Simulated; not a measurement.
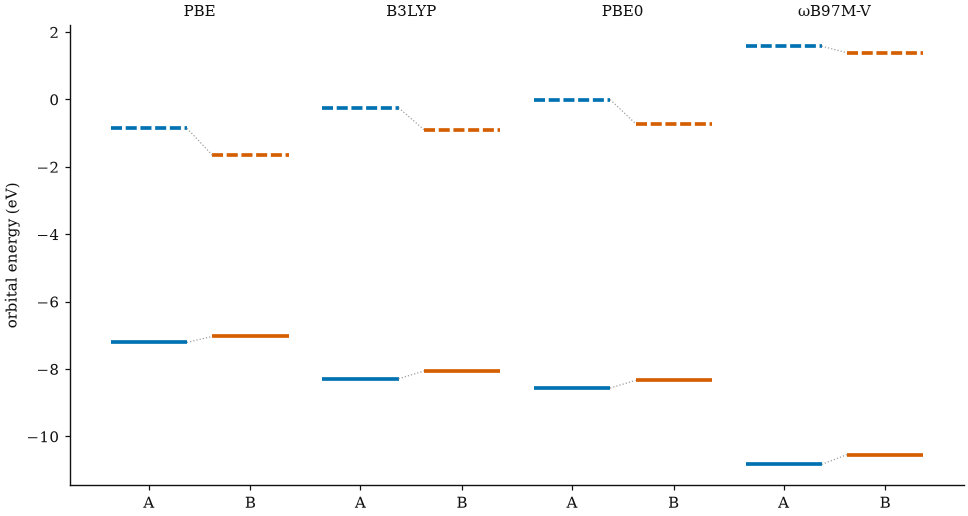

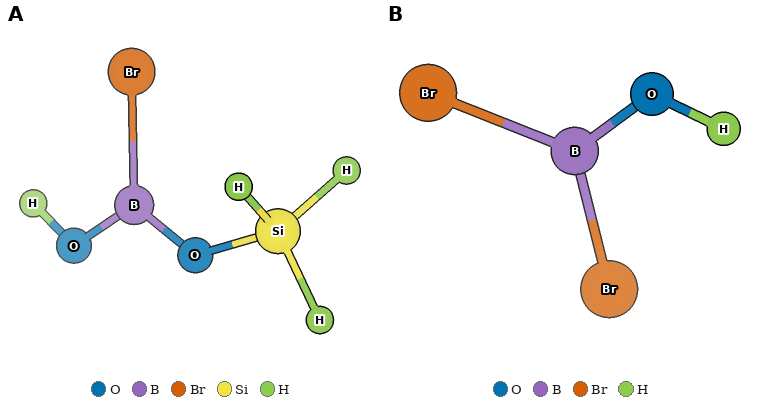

One change: A, BSiH₄O₂Br (SMILES OB(Br)O[SiH3]), becomes B, BHOBr₂ (SMILES OB(Br)Br). SiH₃O (bound through O) on B is replaced by Br. HOMO (solid) and LUMO (dashed) computed in def2-TZVPP at PBE0-D4/def2-TZVP geometries, both minima by their frequencies, gas phase. Empty levels above zero depend strongly on the basis.

### What does the change do to HOMO and LUMO?

PBE: the HOMO rises by 0.18 eV, the LUMO falls by 0.79 eV, and the separation goes from 6.35 to 5.38 eV. B3LYP: the HOMO rises by 0.23 eV, the LUMO falls by 0.65 eV, and the separation goes from 8.04 to 7.16 eV. PBE0: the HOMO rises by 0.23 eV, the LUMO falls by 0.71 eV, and the separation goes from 8.56 to 7.62 eV. ωB97M-V: the HOMO rises by 0.29 eV, the LUMO falls by 0.20 eV, and the separation goes from 12.41 to 11.92 eV.

### Do the functionals agree on the effect?

They agree on the direction for both levels; the HOMO shift lies between 0.18 and 0.29 eV and the LUMO shift between −0.79 and −0.20 eV, while the separations themselves differ by up to 6.5 eV between functionals.

Caveats: one conformer of each flexible molecule.
